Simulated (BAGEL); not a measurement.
**C2HFN− (SMILES N#C[CH-]F) at PBE0/aug-cc-pVDZ (density fitting with qzvpp-jkfit)**

Aim: the energy change on altering one bond length of C2HFN− at PBE0/aug-cc-pVDZ (density fitting with qzvpp-jkfit), from 2 runs. 

The results are computed with BAGEL 1.2.2.

### Step 1. The molecule

C2HFN−: 5 atoms, total charge -1, spin state singlet. As SMILES, `N#C[CH-]F`. Geometry: relaxed at GFN2-xTB.

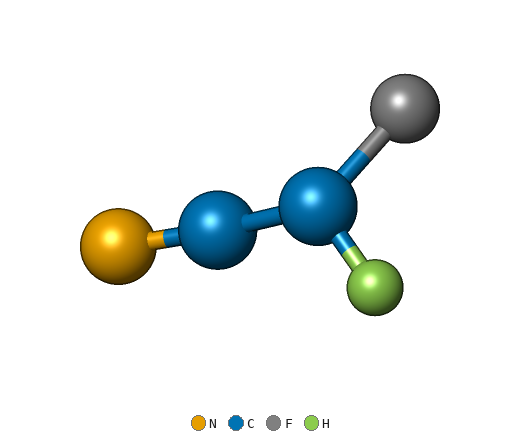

Viewed from a chosen angle; nitrogen amber, carbon blue, fluorine grey, hydrogen green.

### Step 2. A single-point energy at PBE0/aug-cc-pVDZ (density fitting with qzvpp-jkfit)

Input file calc.json:

```json
{ "bagel" : [

{
  "title" : "molecule",
  "basis" : "aug-cc-pvdz.json",
  "df_basis" : "qzvpp-jkfit",
  "angstrom" : true,
  "geometry" : [
    { "atom" : "N", "xyz" : [   -0.653610,   -1.093230,    1.547250 ] },
    { "atom" : "C", "xyz" : [   -0.266930,   -0.468610,    0.631480 ] },
    { "atom" : "C", "xyz" : [    0.333310,    0.396590,   -0.232200 ] },
    { "atom" : "F", "xyz" : [   -0.551190,    1.159840,   -1.083500 ] },
    { "atom" : "H", "xyz" : [    1.138420,    0.005420,   -0.863030 ] }
  ]
},
{ "title" : "ks", "xc_func" : "pbe0", "charge" : -1 },
{ "title" : "print", "file" : "orbitals.molden", "orbitals" : true }

]}
```

The basis set aug-cc-pVDZ is read from a file made from the Basis Set Exchange's data (not shown).

The run is started by

```sh
$ BAGEL_NUM_THREADS=1 BAGEL calc.json > calc.out
```

Output:

```text
* using 1 threads per process

  ===============================================================
  ===============================================================

  *** Geometry ***

  { "atom" : "N", "xyz" : [     -1.235144,     -2.065905,      2.923879 ] },
  { "atom" : "C", "xyz" : [     -0.504425,     -0.885545,      1.193324 ] },
  { "atom" : "C", "xyz" : [      0.629865,      0.749446,     -0.438794 ] },
  { "atom" : "F", "xyz" : [     -1.041598,      2.191780,     -2.047518 ] },
  { "atom" : "H", "xyz" : [      2.151302,      0.010242,     -1.630890 ] },

  Number of auxiliary basis functions:      322

  Since a DF basis is specified, we compute 2- and 3-index integrals:
    o Being stored without compression. Storage requirement is 0.026 GB

  Number of basis functions:      101
  Number of electrons      :       29

    * METHOD: MOLECULE                             0.12

  *** Kohn-Sham DFT ***

    * Removing 7368 points whose weight is below 1.00e-10
    * Grid points: 67162

  === Nuclear Repulsion ===
    90.9971738764

       - DIIS with orbital gradients will be used.

  === KS iteration (pbe0 / aug-cc-pvdz.json) ===
      0       -207.75191903          0.10529137           0.22
      1       -175.53333566          0.12639756           0.21
      2       -181.11229067          0.17478098           0.21
      3       -216.92953332          0.10600340           0.22
      4       -225.82671000          0.08978734           0.22
      5       -224.75380576          0.09689260           0.21
      6       -226.65300616          0.08163186           0.21
      7       -202.52586811          0.20020967           0.21
      8       -227.32994473          0.08176518           0.21
      9       -230.98461917          0.01813820           0.21
     10       -231.09870655          0.01168745           0.22
     11       -231.15121171          0.00154275           0.22
     12       -231.15198891          0.00080437           0.22
     13       -231.15226152          0.00031643           0.22
     14       -231.15232003          0.00004607           0.22
     15       -231.15232047          0.00004295           0.22
     16       -231.15232146          0.00000837           0.21
     17       -231.15232151          0.00000463           0.22
     18       -231.15232152          0.00000156           0.21
     19       -231.15232152          0.00000108           0.21
     20       -231.15232152          0.00000055           0.21
     21       -231.15232152          0.00000042           0.21
     22       -231.15232152          0.00000019           0.21
     23       -231.15232152          0.00000006           0.22
     24       -231.15232152          0.00000002           0.22
     25       -231.15232152          0.00000001           0.22
     26       -231.15232152          0.00000001           0.21
     27       -231.15232152          0.00000000           0.22
    * SCF iteration converged.

    * Permanent dipole moment:
           (   -0.154282,    -0.254844,     1.020319) a.u.

    * METHOD: KS                                   6.36

    * METHOD: PRINT                                0.03

  ===============================================================
```

It took 6.9 s on 1 thread of Arm Neoverse V1, shared host; peak memory 0.32 GiB.

### Step 3. The distorted shape

Input file input.json:

```json
{ "bagel" : [

{
  "title" : "molecule",
  "basis" : "aug-cc-pvdz.json",
  "df_basis" : "qzvpp-jkfit",
  "angstrom" : true,
  "geometry" : [
    { "atom" : "N", "xyz" : [   -0.769608,   -1.280607,    1.821968 ] },
    { "atom" : "C", "xyz" : [   -0.266930,   -0.468610,    0.631480 ] },
    { "atom" : "C", "xyz" : [    0.333310,    0.396590,   -0.232200 ] },
    { "atom" : "F", "xyz" : [   -0.551190,    1.159840,   -1.083500 ] },
    { "atom" : "H", "xyz" : [    1.138420,    0.005420,   -0.863030 ] }
  ]
},
{
  "title" : "ks",
  "xc_func" : "pbe0",
  "charge" : -1
},
{
  "title" : "print",
  "file" : "orbitals.molden",
  "orbitals" : true
}

]}
```

The basis set aug-cc-pVDZ is read from a file made from the Basis Set Exchange's data (not shown).

The run is started by

```sh
$ BAGEL_NUM_THREADS=1 BAGEL input.json > input.out
```

Output:

```text
* using 1 threads per process

  ===============================================================
  ===============================================================

  *** Geometry ***

  { "atom" : "N", "xyz" : [     -1.454348,     -2.419997,      3.443021 ] },
  { "atom" : "C", "xyz" : [     -0.504425,     -0.885545,      1.193324 ] },
  { "atom" : "C", "xyz" : [      0.629865,      0.749446,     -0.438794 ] },
  { "atom" : "F", "xyz" : [     -1.041598,      2.191780,     -2.047518 ] },
  { "atom" : "H", "xyz" : [      2.151302,      0.010242,     -1.630890 ] },

  Number of auxiliary basis functions:      322

  Since a DF basis is specified, we compute 2- and 3-index integrals:
    o Being stored without compression. Storage requirement is 0.026 GB

  Number of basis functions:      101
  Number of electrons      :       29

    * METHOD: MOLECULE                             0.12

  *** Kohn-Sham DFT ***

    * Removing 6988 points whose weight is below 1.00e-10
    * Grid points: 67542

  === Nuclear Repulsion ===
    84.5941020085

       - DIIS with orbital gradients will be used.

  === KS iteration (pbe0 / aug-cc-pvdz.json) ===
      0       -205.15613090          0.10103496           0.22
      1       -155.19734145          0.14618897           0.22
      2       -181.55476950          0.17372288           0.22
      3       -215.87055281          0.09436064           0.21
      4       -227.76440257          0.07533697           0.22
      5       -216.06130166          0.14526838           0.22
      6       -229.17906400          0.05632405           0.21
      7       -223.39621295          0.12207930           0.21
      8       -229.88792151          0.04522311           0.22
      9       -222.10969801          0.10476720           0.22
     10       -230.93447871          0.01543916           0.23
     11       -230.95356779          0.01353041           0.22
     12       -231.03950717          0.00379010           0.22
     13       -231.04727195          0.00101397           0.22
     14       -231.04750367          0.00092277           0.22
     15       -231.04787005          0.00012096           0.22
     16       -231.04787839          0.00002641           0.22
     17       -231.04787885          0.00001730           0.22
     18       -231.04787900          0.00000614           0.22
     19       -231.04787903          0.00000414           0.22
     20       -231.04787904          0.00000165           0.22
     21       -231.04787904          0.00000095           0.22
     22       -231.04787904          0.00000031           0.22
     23       -231.04787904          0.00000017           0.22
     24       -231.04787904          0.00000009           0.22
     25       -231.04787904          0.00000007           0.22
     26       -231.04787904          0.00000008           0.22
     27       -231.04787904          0.00000003           0.22
     28       -231.04787904          0.00000002           0.22
     29       -231.04787904          0.00000001           0.22
    * SCF iteration converged.

    * Permanent dipole moment:
           (   -0.523463,    -0.760078,     1.455195) a.u.

    * METHOD: KS                                   6.90

    * METHOD: PRINT                                0.03

  ===============================================================
```

It took 7.2 s on 1 thread of Arm Neoverse V1, shared host; peak memory 0.33 GiB.

### Step 4. What came out

Level: PBE0/aug-cc-pVDZ (density fitting with qzvpp-jkfit).

```
                                                              quantity          value
                                             first shape: total energy  -231.15232 Eh
                                              first shape: HOMO energy        0.29 eV
                                              first shape: LUMO energy        3.51 eV
    first shape: HOMO–LUMO gap (to an unbound level, set by the basis)        3.21 eV
                                         distorted shape: total energy  -231.04788 Eh
                                          distorted shape: HOMO energy       -0.25 eV
                                          distorted shape: LUMO energy        3.24 eV
distorted shape: HOMO–LUMO gap (to an unbound level, set by the basis)        3.49 eV
     energy change with the N1–C2 bond stretched from 1.174 to 1.526 Å       2.842 eV
```

With the N1–C2 bond stretched from 1.174 to 1.526 Å the energy rises by 2.84 eV (274 kJ/mol). The first shape isn't relaxed at this level, so the change isn't measured from a minimum. The HOMO (first shape) lies at positive energy, 0.29 eV; only total energies tell whether the electron is bound.
